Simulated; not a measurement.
# 1T-HfO2 on NbC(111): work function and capacitance, part 2 of 7

Aim: how a film of 1T-HfO2 changes the work function of NbC(111), and how thick it looks to a field.

Plane-wave DFT, PBEsol, built-in PAW (the session's first sound run).

So far, work function, upper face (eV): step 2 (the bare metal) 4.42.

## 3. Film on the metal, relaxed, 10 atoms, units 1

System of this step: 1 unit of 1T-HfO2 on NbC(111). The cell holds 10 atoms: 4 Nb, 3 C, 2 O and 1 Hf. Its edges and angles: a = 3.240 Å, b = 3.240 Å, c = 31.209 Å, α = 90.0°, β = 90.0°, γ = 120.0°. Regions: metal, 7 atoms (4 Nb and 3 C); film, 3 atoms (2 O and 1 Hf). Vacuum lies along c.

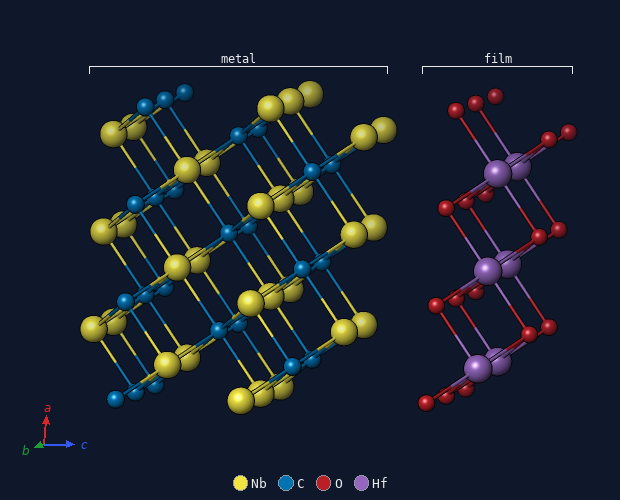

The cell of this step (niobium yellow, carbon blue, oxygen red, hafnium purple). Bonds to atoms that aren't drawn are left out. 3×2×1 cells are drawn. Some periodic images of atoms are drawn too.

The structure is relaxed first, because levels and dipoles at a surface follow the positions of the outer atoms.

input.yaml

```yaml
crystal:
  lattice:
    - [3.24, 0.0, 0.0]
    - [-1.62, 2.8059223083, 0.0]
    - [0.0, 0.0, 31.2090170808]
  atoms:
    - { symbol: Nb, position: [0.66666667, 0.33333333, 0.2883781946] }
    - { symbol: C, position: [0.0, 0.0, 0.328913628] }
    - { symbol: Nb, position: [0.33333333, 0.66666667, 0.3694490614] }
    - { symbol: C, position: [0.66666667, 0.33333333, 0.4099844948] }
    - { symbol: Nb, position: [0.0, 0.0, 0.4505199283] }
    - { symbol: C, position: [0.33333333, 0.66666667, 0.4910553617] }
    - { symbol: Nb, position: [0.66666667, 0.33333333, 0.5315907951] }
    - { symbol: O, position: [3.3e-09, 0.9999999967, 0.6309210621] }
    - { symbol: Hf, position: [0.3333333333, 0.6666666667, 0.6712714338] }
    - { symbol: O, position: [0.6666666633, 0.3333333367, 0.7116218054] }
kpoints:
  mp_grid: { grid: [12, 12, 1] }
hamiltonian:
  xc: pbesol
scf:
  occupations: { method: fermi_dirac, width: 0.1 }
  convergence: { dr2_threshold: 1.0e-09 }
efield:
  axis: 3
  dipole_correction: true
  ramp_position: 0.97
  ramp_width: 0.06
relax:
  f_tol: 0.005
  max_steps: 90
  constraints: [{ sites: [0, 1, 2] }]
output:
  write_potential: true
  write_density: true
  volumetric_format: npy
```

The run is started by

```sh
$ dft run input.yaml --threads 8 --pin off --max-ram 12288MiB --backend cpu --events-out ev --progress --plain --runs-dir out
```

Numbers of over 12 decimals in the logs are rounded to 6 here.

Log:

```text
[...]
Crystal: 10 atoms, lattice volume = 283.727 Å³
Basis set: ecut = 420 eV, 5697 PW (Γ), exchange–correlation on 48×48×432 points (8 copies of the dense FFT grid, shifted against one another)
Bands: 62, of which v1, the nominal top of the filled ones, is band 51 counted from 1 (50 counted from 0)
Symmetry: 6 space group operations
[...]
k-points: 19 of 144 (time reversal used)
[...]
SCF iter   1: F=—  HF=-35446.187409 eV  |F-HF|=—  |Δ(HF+E_count)|=         —  Δρ=1.15e-2  dr2=2.46e0  ethr=1.77e-3  p=-0.082 e·Å  D=-5.24e-2 V/Å  ΔV_dip=1.64 eV  dr2_dipole=1.84e-1  V_vac-E_F(+/−)=6.49/4.85 eV  ⟨swp⟩=7.8  Hψ=5549  notcnv=0
[...]
SCF iter  13: F=-35446.049156 eV  HF=-35446.049156 eV  |F-HF|=1.24e-8  |Δ(HF+E_count)|=   5.19e-8  Δρ=3.60e-7  dr2=3.08e-10  ethr=1.00e-12  p=-0.065 e·Å  D=-4.12e-2 V/Å  ΔV_dip=1.29 eV  dr2_dipole=4.46e-12  V_vac-E_F(+/−)=5.81/4.52 eV  ⟨swp⟩=7.5  Hψ=8523  notcnv=0
SCF 1 converged in 13 iterations: F = -35446.049156 eV  dr2 = 3.08e-10
[...]
relax step   1: F+E_penalty+E_count = -35446.04915646 eV  Δ(F+E_penalty+E_count) = +0.000e0 eV  max|allowed force component| = 4.265e0 eV/Å  Δτ_max = 0.0000 Å  (13 SCF iters, accepted)
[...]
SCF iter  15: F=-35447.313152 eV  HF=-35447.313152 eV  |F-HF|=4.00e-10  |Δ(HF+E_count)|=   1.24e-9  Δρ=2.55e-7  dr2=3.66e-10  ethr=1.00e-12  p=0.020 e·Å  D=1.30e-2 V/Å  ΔV_dip=-0.41 eV  dr2_dipole=3.06e-11  V_vac-E_F(+/−)=4.12/4.52 eV  ⟨swp⟩=9.0  Hψ=7954  notcnv=0
SCF 2 converged in 15 iterations: F = -35447.313152 eV  dr2 = 3.66e-10
relax step   2: F+E_penalty+E_count = -35447.31315150 eV  Δ(F+E_penalty+E_count) = -1.264e0 eV  max|allowed force component| = 2.157e0 eV/Å  Δτ_max = 0.1950 Å  (15 SCF iters, accepted)
[...]
SCF iter  12: F=-35447.582739 eV  HF=-35447.582739 eV  |F-HF|=2.33e-10  |Δ(HF+E_count)|=   1.24e-9  Δρ=3.07e-7  dr2=4.15e-10  ethr=1.00e-12  p=0.019 e·Å  D=1.18e-2 V/Å  ΔV_dip=-0.37 eV  dr2_dipole=1.63e-12  V_vac-E_F(+/−)=4.18/4.54 eV  ⟨swp⟩=7.3  Hψ=8396  notcnv=0
SCF 3 converged in 12 iterations: F = -35447.582739 eV  dr2 = 4.15e-10
relax step   3: F+E_penalty+E_count = -35447.58273917 eV  Δ(F+E_penalty+E_count) = -2.696e-1 eV  max|allowed force component| = 5.600e-1 eV/Å  Δτ_max = 0.1986 Å  (12 SCF iters, accepted)
[...]
relax step   4: F+E_penalty+E_count = -35447.60005370 eV  Δ(F+E_penalty+E_count) = -1.731e-2 eV  max|allowed force component| = 1.770e-1 eV/Å  Δτ_max = 0.0469 Å  (10 SCF iters, accepted)
[...]
relax step   5: F+E_penalty+E_count = -35447.60164972 eV  Δ(F+E_penalty+E_count) = -1.596e-3 eV  max|allowed force component| = 1.125e-2 eV/Å  Δτ_max = 0.0114 Å  (9 SCF iters, accepted)
[...]
relax step   6: F+E_penalty+E_count = -35447.60207801 eV  Δ(F+E_penalty+E_count) = -4.283e-4 eV  max|allowed force component| = 1.340e-2 eV/Å  Δτ_max = 0.0383 Å  (11 SCF iters, accepted)
[...]
relax step   7: F+E_penalty+E_count = -35447.60325838 eV  Δ(F+E_penalty+E_count) = -1.180e-3 eV  max|allowed force component| = 4.093e-2 eV/Å  Δτ_max = 0.1975 Å  (14 SCF iters, accepted)
[...]
relax step   8: F+E_penalty+E_count = -35447.60332003 eV  Δ(F+E_penalty+E_count) = -6.165e-5 eV  max|allowed force component| = 6.426e-3 eV/Å  Δτ_max = 0.0315 Å  (11 SCF iters, accepted)
SCF iter   1: F=—  HF=-35447.603388 eV  |F-HF|=—  |Δ(HF+E_count)|=         —  Δρ=3.07e-5  dr2=1.56e-5  ethr=1.41e-8  p=0.025 e·Å  D=1.63e-2 V/Å  ΔV_dip=-0.51 eV  dr2_dipole=5.23e-6  V_vac-E_F(+/−)=4.04/4.55 eV  ⟨swp⟩=2.4  Hψ=2150  notcnv=0
[...]
SCF iter   7: F=-35447.603322 eV  HF=-35447.603322 eV  |F-HF|=2.91e-11  |Δ(HF+E_count)|=   1.32e-9  Δρ=2.33e-7  dr2=2.88e-10  ethr=1.00e-12  p=0.026 e·Å  D=1.64e-2 V/Å  ΔV_dip=-0.51 eV  dr2_dipole=2.89e-11  V_vac-E_F(+/−)=4.04/4.55 eV  ⟨swp⟩=8.4  Hψ=7199  notcnv=0
SCF 9 converged in 7 iterations: F = -35447.603322 eV  dr2 = 2.88e-10
relax step   9: F+E_penalty+E_count = -35447.60332186 eV  Δ(F+E_penalty+E_count) = -1.838e-6 eV  max|allowed force component| = 6.791e-4 eV/Å  Δτ_max = 0.0004 Å  (7 SCF iters, accepted)
NSCF: frozen V_eff on 19 k-points
[...]
SCF converged after 7 iterations
Free energy (F): -35447.603322 eV
[...]
Internal energy: -35447.473608 eV  (E = F + TS)
E sigma→0 (E₀):  -35447.538465 eV
Entropy (-TS):   -0.129714 eV (-12.971 meV/atom)
Fermi energy:    5.250603 eV
Dipole field:    D = 0.016371 V/Å  (p = 0.025669 e·Å, saw-weighted, corrected)
Work function:   Φ+ = 4.0354 eV   Φ− = 4.5463 eV
[...]
--- Forces (eV/Å), atoms counted from 1 ---
  atom   1  Nb     0.00000000    -0.00000000     2.16402871
  atom   2  C     -0.00000000     0.00000000    -1.41456905
  atom   3  Nb    -0.00000000     0.00000000    -0.74916445
  atom   4  C      0.00000000    -0.00000000    -0.00020395
  atom   5  Nb     0.00000000    -0.00000000    -0.00002824
  atom   6  C      0.00000000    -0.00000000     0.00059745
  atom   7  Nb     0.00000000     0.00000000    -0.00067906
  atom   8  O      0.00000000     0.00000000     0.00005785
  atom   9  Hf     0.00000000    -0.00000000     0.00029993
  atom  10  O      0.00000000    -0.00000000    -0.00034420
  max |Σ_I F_I| component: 5.02e-6 eV/Å
--- Band table (eV; the first three rows and the last of 19) ---
  k-point 0: bands = [... 47 lower, 4.2705, 4.2705, 4.4926, 4.8626, 4.9376, 5.3364, 5.3364, 6.0022, ... 7 higher]
  k-point 1: bands = [... 47 lower, 4.0417, 4.4557, 4.4794, 4.9085, 4.9529, 5.3636, 5.3775, 5.7939, ... 7 higher]
  k-point 2: bands = [... 47 lower, 3.4735, 4.4266, 4.6109, 4.9271, 5.0377, 5.4966, 5.6059, 5.9078, ... 7 higher]
  k-point 18: bands = [... 47 lower, 4.3728, 4.5976, 4.8221, 4.8957, 5.9408, 6.3889, 6.6787, 6.7534, ... 7 higher]
--- Relaxed structure (9 steps of the walk, 9 accepted, 0 SCFs on fresh bases) ---
  F+E_penalty+E_count = -35447.60332186 eV   max|allowed force component| = 6.791e-4 eV/Å
  atoms:
    - { symbol: Nb, position: [0.666667, 0.333333, 0.2883781946] }
    - { symbol: C, position: [7.181830025574005e-18, -6.291263798282073e-17, 0.328913628] }
    - { symbol: Nb, position: [0.333333, 0.666667, 0.3694490614] }
    - { symbol: C, position: [0.666667, 0.333333, 0.410358] }
    - { symbol: Nb, position: [8.340291949796784e-18, -6.291263798282073e-17, 0.451458] }
    - { symbol: C, position: [0.333333, 0.666667, 0.493451] }
    - { symbol: Nb, position: [0.666667, 0.333333, 0.527350] }
    - { symbol: O, position: [-1.1102230246251565e-16, 1.000000, 0.633246] }
    - { symbol: Hf, position: [0.333333, 0.666667, 0.663738] }
    - { symbol: O, position: [0.666667, 0.333333, 0.694304] }
```

Wall time 86 s (8 threads of Arm Neoverse N1, shared host); peak memory 1.3 GiB.

Step by step:

| step | energy less that of the first step (eV) | largest force component (eV/Å) |
| --- | --- | --- |
| 1 | 0.0000 | 4.2647 |
| 2 | -1.2640 | 2.1569 |
| 3 | -1.5336 | 0.5600 |
| 4 | -1.5509 | 0.1770 |
| 5 | -1.5525 | 0.0112 |
| 6 | -1.5529 | 0.0134 |
| 7 | -1.5541 | 0.0409 |
| 8 | -1.5542 | 0.0064 |
| 9 | -1.5542 | 0.0007 |

The run keeps the 6 symmetry operations that it works with, so distortions that break them were not tested.

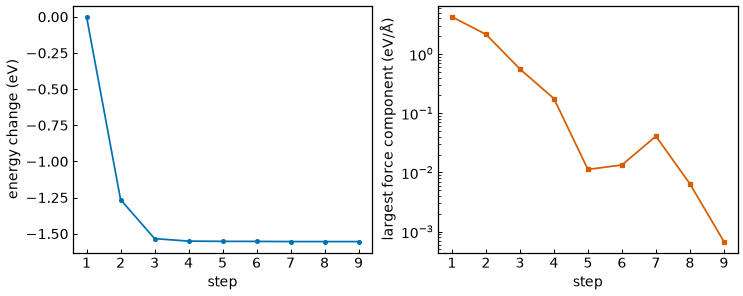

Energy and largest force along the relaxation.

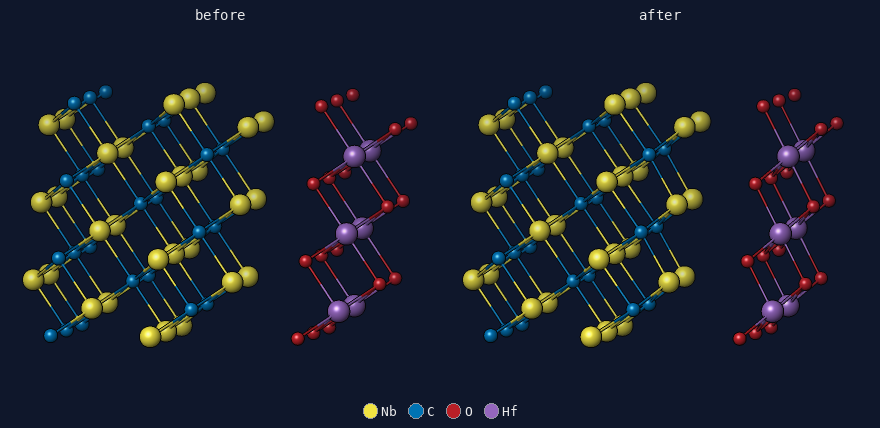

The structure before and after the relaxation, drawn at the same scale. Bonds to atoms that aren't drawn are left out.

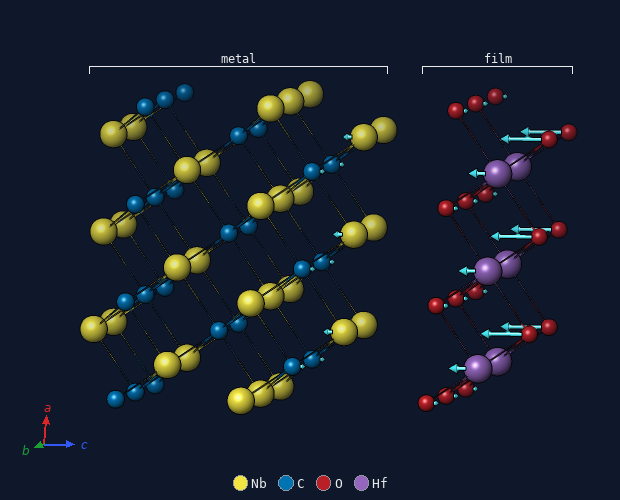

Displacements in the relaxation, exaggerated; the longest in the cell stands for 0.54 Å. Bonds to atoms that aren't drawn are left out. 3×2×1 cells are drawn. Some periodic images of atoms are drawn too.

The atoms that moved most (Å):

| atom | dx | dy | dz | length |
| --- | --- | --- | --- | --- |
| O10 | 0.000 | 0.000 | -0.540 | 0.540 |
| Hf9 | 0.000 | 0.000 | -0.235 | 0.235 |
| Nb7 | 0.000 | 0.000 | -0.132 | 0.132 |
| C6 | 0.000 | 0.000 | 0.075 | 0.075 |
| O8 | 0.000 | 0.000 | 0.073 | 0.073 |
| Nb5 | 0.000 | 0.000 | 0.029 | 0.029 |
| C4 | 0.000 | 0.000 | 0.012 | 0.012 |

Numbers from this step:

```yaml
energy_at_zero_smearing: -35447.5385 eV
work_function_upper_face: 4.035 eV
work_function_lower_face: 4.546 eV
dipole_along_the_normal: 0.02567 e·Å
step_between_the_vacuum_levels: -0.5109 eV
```

Running mean over 2.53 and then 5.419 Å of the planar mean; the ramp of the sawtooth is left out. Electron's electrostatic potential energy less the Fermi level against z:

| z (Å) | electron's electrostatic potential energy less the Fermi level (eV) |
| --- | --- |
| 4 | 4.46 |
| 5 | 3.88 |
| 6 | 1.96 |
| 7 | -0.810 |
| 8 | -3.81 |
| 9 | -6.82 |
| 10 | -9.60 |
| 11 | -11.3 |
| 12 | -11.8 |
| 13 | -12.1 |
| 14 | -12.0 |
| 15 | -11.0 |
| 16 | -8.93 |
| 17 | -7.42 |
| 18 | -6.98 |
| 19 | -6.59 |
| 20 | -5.55 |
| 21 | -4.62 |
| 22 | -3.64 |
| 23 | -1.49 |
| 24 | 1.40 |
| 25 | 3.35 |
| 26 | 3.99 |
| 27 | 4.04 |
| 28 | 4.05 |

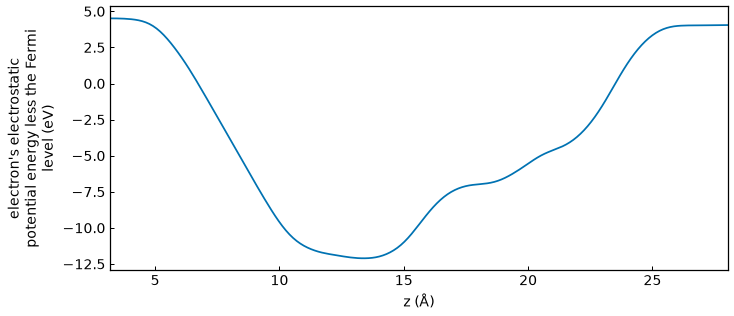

Electron's electrostatic potential energy less the Fermi level against z.

The relaxation took 9 steps and lowered the energy by 1.6 eV; the largest force on the free atoms ends at 6.8e-4 eV/Å.

The work function is now 4.04 eV, -0.38 eV from the bare metal.

## 4. Atoms held, 10 atoms, units 1, field 0.1 V/Å

A sawtooth potential applies the field, turning back in the middle of the vacuum. With the dipole correction the typed value is the field outside the slab. The induced dipole is small, so the SCF threshold is tight.

input.yaml

```yaml
crystal:
  lattice:
    - [3.24, 0.0, 0.0]
    - [-1.62, 2.8059223083, 0.0]
    - [0.0, 0.0, 31.2090170808]
  atoms:
    - { symbol: Nb, position: [0.6666666667, 0.3333333333, 0.2883781946] }
    - { symbol: C, position: [0.0, 0.0, 0.328913628] }
    - { symbol: Nb, position: [0.3333333333, 0.6666666667, 0.3694490614] }
    - { symbol: C, position: [0.6666666667, 0.3333333333, 0.4103583314] }
    - { symbol: Nb, position: [0.0, 0.0, 0.4514580671] }
    - { symbol: C, position: [0.3333333333, 0.6666666667, 0.4934512551] }
    - { symbol: Nb, position: [0.6666666667, 0.3333333333, 0.5273496785] }
    - { symbol: O, position: [0.0, 1.0, 0.6332459303] }
    - { symbol: Hf, position: [0.3333333333, 0.6666666667, 0.6637376462] }
    - { symbol: O, position: [0.6666666667, 0.3333333333, 0.6943042573] }
kpoints:
  mp_grid: { grid: [12, 12, 1] }
hamiltonian:
  xc: pbesol
scf:
  occupations: { method: fermi_dirac, width: 0.1 }
  convergence: { dr2_threshold: 1.0e-10 }
efield:
  axis: 3
  dipole_correction: true
  ramp_position: 0.97
  ramp_width: 0.06
  amplitude: 0.1
output:
  write_potential: true
  write_density: true
  volumetric_format: npy
```

Log:

```text
[...]
Crystal: 10 atoms, lattice volume = 283.727 Å³
Basis set: ecut = 420 eV, 5697 PW (Γ)
Bands: 62, of which v1, the nominal top of the filled ones, is band 51 counted from 1 (50 counted from 0)
Symmetry: 6 space group operations
[...]
k-points: 19 of 144 (time reversal used)
[...]
SCF iter   1: F=—  HF=-35464.516904 eV  |F-HF|=—  |Δ(HF+E_count)|=         —  Δρ=1.20e-1  dr2=9.70e1  ethr=3.10e-3  p=0.077 e·Å  D=4.92e-2 V/Å  ΔV_dip=-1.53 eV  dr2_dipole=1.89e0  V_vac-E_F(+/−)=6.73/5.40 eV  ⟨swp⟩=8.2  Hψ=5845  notcnv=0
[...]
SCF iter  19: F=-35447.609615 eV  HF=-35447.609615 eV  |F-HF|=0.00e0  |Δ(HF+E_count)|=  6.55e-11  Δρ=5.59e-8  dr2=4.01e-11  ethr=1.00e-12  p=0.100 e·Å  D=6.37e-2 V/Å  ΔV_dip=-1.99 eV  dr2_dipole=2.80e-12  V_vac-E_F(+/−)=4.84/3.96 eV  ⟨swp⟩=11.4  Hψ=3690  notcnv=0
SCF 1 converged in 19 iterations: F = -35447.609615 eV  dr2 = 4.01e-11
[...]
SCF converged after 19 iterations
Free energy (F): -35447.609615 eV
[...]
Internal energy: -35447.479905 eV  (E = F + TS)
E sigma→0 (E₀):  -35447.544760 eV
Entropy (-TS):   -0.129711 eV (-12.971 meV/atom)
Fermi energy:    5.170598 eV
Dipole field:    D = 0.063687 V/Å  (p = 0.099859 e·Å, saw-weighted, corrected)
Work function:   not extracted (applied field tilts the vacuum); planar V_es + V_field profile in the machine report
[...]
--- Band table (eV; the first three rows and the last of 19) ---
  k-point 0: bands = [... 47 lower, 4.1905, 4.1905, 4.4110, 4.7650, 4.8711, 5.2565, 5.2565, 5.9223, ... 7 higher]
  k-point 1: bands = [... 47 lower, 3.9619, 4.3757, 4.3958, 4.8326, 4.8644, 5.2837, 5.3008, 5.7129, ... 7 higher]
  k-point 2: bands = [... 47 lower, 3.3936, 4.3446, 4.5302, 4.8470, 4.9568, 5.4164, 5.5259, 5.8279, ... 7 higher]
  k-point 18: bands = [... 47 lower, 4.2929, 4.5177, 4.7437, 4.8156, 5.8610, 6.3634, 6.6056, 6.6730, ... 7 higher]
```

Wall time 19 s (8 threads); peak memory 1.2 GiB.

This step gave:

| Item | Value |
| --- | --- |
| energy at zero smearing | -35447.5448 eV |
| dipole along the normal | 0.09986 e·Å |

The dipole is 0.0999 e·Å.

## 5. Atoms held, 10 atoms, units 1, field -0.1 V/Å

Changes to input.yaml since step 4:

```diff
@@ -28,3 +28,3 @@
   ramp_width: 0.06
-  amplitude: 0.1
+  amplitude: -0.1
 output:
```

Log:

```text
[...]
Crystal: 10 atoms, lattice volume = 283.727 Å³
Basis set: ecut = 420 eV, 5697 PW (Γ)
Bands: 62, of which v1, the nominal top of the filled ones, is band 51 counted from 1 (50 counted from 0)
Symmetry: 6 space group operations
[...]
k-points: 19 of 144 (time reversal used)
[...]
SCF iter   1: F=—  HF=-35464.537145 eV  |F-HF|=—  |Δ(HF+E_count)|=         —  Δρ=1.20e-1  dr2=9.79e1  ethr=3.10e-3  p=-0.077 e·Å  D=-4.92e-2 V/Å  ΔV_dip=1.54 eV  dr2_dipole=1.92e0  V_vac-E_F(+/−)=5.35/6.61 eV  ⟨swp⟩=8.1  Hψ=5813  notcnv=0
[...]
SCF iter  18: F=-35447.604478 eV  HF=-35447.604478 eV  |F-HF|=1.67e-10  |Δ(HF+E_count)|=  5.17e-10  Δρ=9.37e-8  dr2=4.61e-11  ethr=1.00e-12  p=-0.048 e·Å  D=-3.09e-2 V/Å  ΔV_dip=0.97 eV  dr2_dipole=1.09e-11  V_vac-E_F(+/−)=3.25/5.09 eV  ⟨swp⟩=11.1  Hψ=4025  notcnv=0
SCF 1 converged in 18 iterations: F = -35447.604478 eV  dr2 = 4.61e-11
[...]
SCF converged after 18 iterations
Free energy (F): -35447.604478 eV
[...]
Internal energy: -35447.474736 eV  (E = F + TS)
E sigma→0 (E₀):  -35447.539607 eV
Entropy (-TS):   -0.129743 eV (-12.974 meV/atom)
Fermi energy:    5.328981 eV
Dipole field:    D = -0.030928 V/Å  (p = -0.048494 e·Å, saw-weighted, corrected)
Work function:   not extracted (applied field tilts the vacuum); planar V_es + V_field profile in the machine report
[...]
--- Band table (eV; the first three rows and the last of 19) ---
  k-point 0: bands = [... 47 lower, 4.3488, 4.3488, 4.5722, 4.9575, 5.0041, 5.4148, 5.4148, 6.0805, ... 7 higher]
  k-point 1: bands = [... 47 lower, 4.1198, 4.5340, 4.5611, 4.9813, 5.0415, 5.4419, 5.4530, 5.8733, ... 7 higher]
  k-point 2: bands = [... 47 lower, 3.5518, 4.5067, 4.6901, 5.0055, 5.1169, 5.5750, 5.6842, 5.9864, ... 7 higher]
  k-point 18: bands = [... 47 lower, 4.4510, 4.6758, 4.8987, 4.9742, 6.0189, 6.4121, 6.7526, 6.8321, ... 7 higher]
```

Wall time 18 s (8 threads); peak memory 1.2 GiB.

Numbers from this step:

- energy at zero smearing: -35447.5396 eV
- dipole along the normal: -0.04849 e·Å

The dipole is -0.0485 e·Å.

[end of part 2 of 7]

[Logs are printed without paths, hosts, clocks, repeated set-up lines and the standing remarks that a program may print on its own settings, such as how far it seeks lower states.]

[Hosts, paths, dates, database ids (printed as entryN), source tags and the programs' standing remarks are cut or masked in the printed files.]

[Maps of the electrostatic potential energy from the program leave out the sawtooth potential of an applied field or a dipole correction, so their vacuum need not be flat; planar profiles and work functions include it.]
